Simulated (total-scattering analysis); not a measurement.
# Simulated diffraction from liquid Cu₁₀Ni₉₀

600 atoms of liquid Cu₁₀Ni₉₀ at 1990 K were simulated by classical molecular dynamics, EAM Cu-Ni potential (Onat and Durukanoglu, J. Phys.: Condens. Matter 26, 035404 (2014)). The density is 7.54 g/cm³. All curves are averages over 8.4 ps. How it was made: 600 atoms placed at random at 7.87 g/cm³, melted at 2330 K for 8 ps, cooled at 100 K/ps. Whether it lies above its melting point isn't tested.

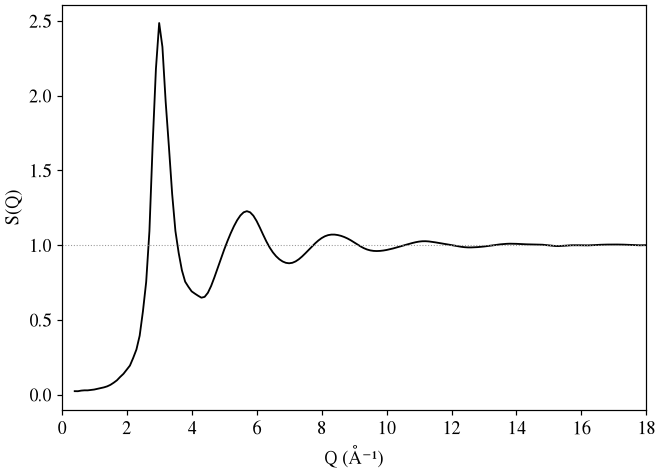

S(Q) has its highest peak at Q = 3.02 Å⁻¹, where it reaches about 2.5. The neutron curve nearly falls on the X-ray one that is drawn, because the pairs have nearly the same weights for both. The nearest neighbours lie 2.40 Å apart. Another peak follows at 5.7 Å⁻¹.

Cost of the run (LAMMPS, dynamics of 13293 steps in all, CuNi9, 600 atoms): 15 s of wall time on 1 thread of Arm Neoverse V2, shared host.
